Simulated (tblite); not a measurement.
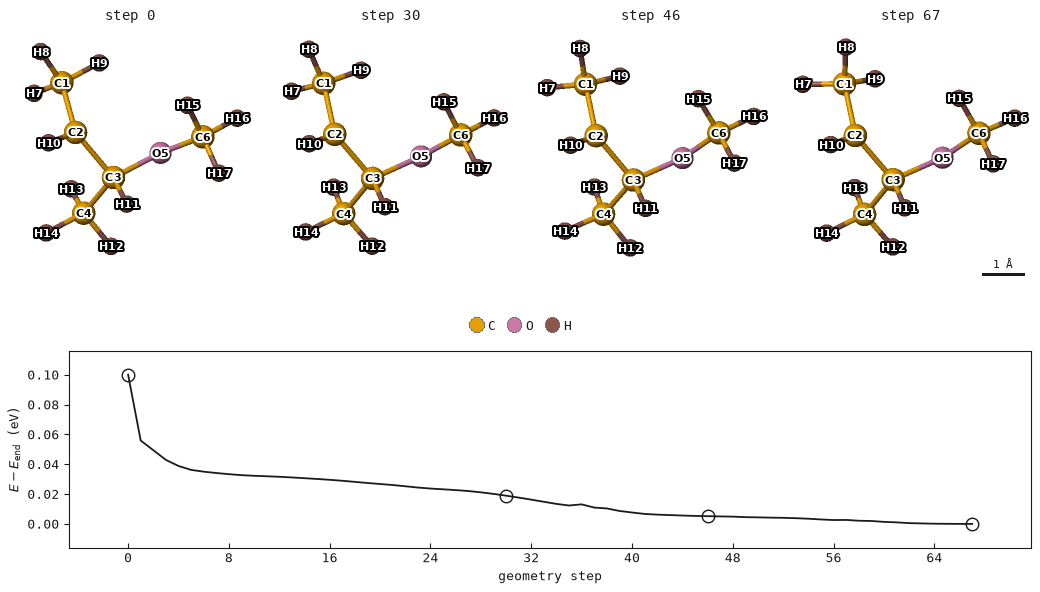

Frames of a relaxation of C₅H₁₁O (multiplicity 2), marked on the history of the run. A ball-and-stick model, seen from a free direction.

These are results of GFN2-xTB geometry optimisation, gas phase (tblite 0.8.0), not measurements. 

> What happens along the run?

H8 moves most after the best rigid fit: 0.61 Å. Largest moves by element: H 0.61 Å, C 0.13 Å, O 0.13 Å. Among the contacts that change: C2–H10 1.100 → 1.076 Å, C3–H11 1.084 → 1.105 Å, C3–C4 1.526 → 1.540 Å, C2–C3 1.501 → 1.487 Å. Among the angles between lasting bonds that change: C2–C3–O5 109.5° → 112.9°, C3–C4–H13 112.0° → 109.2°, O5–C6–H16 109.2° → 106.5°. Among other motions, groups turn about C1–C2 by about 30°. Over 67 geometry steps the energy falls by 0.100 eV. Cost: 0.34 s on 1 thread of Arm Neoverse V1, with other jobs on the host. From step 0 to 30: H atoms move most (0.21 Å), energy −0.081 eV. From step 30 to 46: H8 moves most (0.27 Å), energy −0.014 eV. From step 46 to 67: H7 moves most (0.19 Å), energy −0.005 eV.

```csv
step,"E − E(0), eV"
0,0.0000
1,-0.0442
2,-0.0507
3,-0.0572
4,-0.0612
5,-0.0639
6,-0.0651
7,-0.0660
8,-0.0667
9,-0.0674
10,-0.0678
13,-0.0689
16,-0.0705
19,-0.0726
22,-0.0748
25,-0.0769
28,-0.0789
31,-0.0824
34,-0.0867
37,-0.0891
40,-0.0924
43,-0.0942
46,-0.0949
49,-0.0956
52,-0.0960
55,-0.0971
58,-0.0979
61,-0.0990
64,-0.0999
67,-0.1001
```
